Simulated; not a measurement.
# SrAs2Ru2: one candidate structure

Aim: relax SrAs2Ru2 from this start, YAl2Si2 type (P-3m1, No. 164), and see where it ends.

Computed with an electronic-structure code (DFT PBE, scalar-relativistic, plane waves, PAW, unless a step's input says otherwise).

## (1) The starting structure

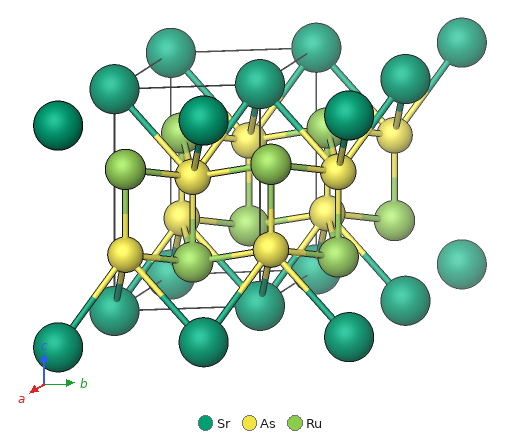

Start, viewed slightly off an axis; strontium teal, arsenic yellow, ruthenium green. 2×2×1 cells are drawn. Atoms on the faces are drawn again on the opposite ones.

As a file:

```cif
data_structure
_symmetry_space_group_name_H-M 'P-3m1'
_symmetry_Int_Tables_number 164
_cell_length_a 4.2578
_cell_length_b 4.2578
_cell_length_c 6.6795
_cell_angle_alpha 90.000
_cell_angle_beta 90.000
_cell_angle_gamma 120.000
_cell_volume 104.87
loop_
_atom_site_label
_atom_site_type_symbol
_atom_site_symmetry_multiplicity
_atom_site_Wyckoff_symbol
_atom_site_fract_x
_atom_site_fract_y
_atom_site_fract_z
_atom_site_occupancy
Sr1 Sr 1 a 0.00000 0.00000 0.00000 1
As1 As 2 d 0.33333 0.66667 0.64440 1
Ru1 Ru 2 d 0.33333 0.66667 0.25990 1
```

## (2) Probe: one point at the start

Contents of input.yaml:

```yaml
crystal:
  lattice:
    - [4.257773096, 0.0, 0.0]
    - [-2.128886548, 3.6873396646, 0.0]
    - [0.0, 0.0, 6.6794743316]
  atoms:
    - { symbol: Sr, position: [0.0, 0.0, 0.0] }
    - { symbol: As, position: [0.3333333333, 0.6666666667, 0.6444] }
    - { symbol: As, position: [0.6666666667, 0.3333333333, 0.3556] }
    - { symbol: Ru, position: [0.3333333333, 0.6666666667, 0.2599] }
    - { symbol: Ru, position: [0.6666666667, 0.3333333333, 0.7401] }
basis:
  ecutwfc: 420
kpoints:
  mp_grid: { grid: [6, 6, 4] }
hamiltonian:
  xc: pbe
scf:
  occupations: { method: gaussian, width: 0.1 }
  lower_state_search: "off"
output:
  forces: true
  stress: true
  eigenvalues: true
```

On the command line:

```bash
$ dft run input.yaml --threads 1 --pin off --max-ram 2560MiB --backend cpu --events-out ev --progress --plain --runs-dir out
```

Log (excerpt; [...] marks lines left out):

```text
Warning: RAYON_NUM_THREADS=1 ignored (pool sized by the plan → 1); use --threads N
[...]
Pseudopotentials: kind: paw
Pseudopotential: Sr, paw, valence charge 10, recommended cutoff 420 eV (normal), Sr.paw
Pseudopotential: As, paw, valence charge 15, recommended cutoff 420 eV (normal), As.paw
Pseudopotential: Ru, paw, valence charge 16, recommended cutoff 420 eV (normal), Ru.paw
Functional definition: PBE
[...]
Crystal: 5 atoms, lattice volume = 104.867 Å³
Basis set: ecut = 420 eV, 2033 PW (Γ), exchange–correlation on 60×60×90 points (8 copies of the dense FFT grid, shifted against one another)
Bands: 44, of which v1, the nominal top of the filled ones, is band 36 counted from 1 (35 counted from 0)
[...]
SCF converged after 7 iterations
Free energy (F): -25013.446201 eV
[...]
E sigma→0 (E₀):  -25013.438299 eV
Entropy (-TS):   -0.015802 eV (-3.160 meV/atom)
Fermi energy:    12.763815 eV
[...]
--- Forces (eV/Å), atoms counted from 1 ---
  atom   1  Sr     0.00000000     0.00000000     0.00000000
  atom   2  As    -0.00000000    -0.00000000     0.45301492
  atom   3  As    -0.00000000     0.00000000    -0.45301492
  atom   4  Ru     0.00000000     0.00000000     2.38010723
  atom   5  Ru     0.00000000    -0.00000000    -2.38010723
[...]
--- Stress (GPa, compression-positive) ---
       -2.534524       0.000000       0.000000
       -0.000000      -2.534524       0.000000
        0.000000       0.000000      -3.582300
  P = ⅓ Tr σ = -2.8838 GPa (-28.838 kbar)
--- Band table (eV; the first three rows and the last of 24) ---
[...]
```

It took 6.7 s on 1 thread of Arm Neoverse V1, shared host; peak memory 0.4 GiB.

Read-out: pressure -2.9 GPa, largest force 2.38 eV/Å, gap on this mesh none (metal). With stress or forces this large, a rough relaxation on a coarse mesh goes ahead of the careful one.

(Part 1 of 3 ends here.)
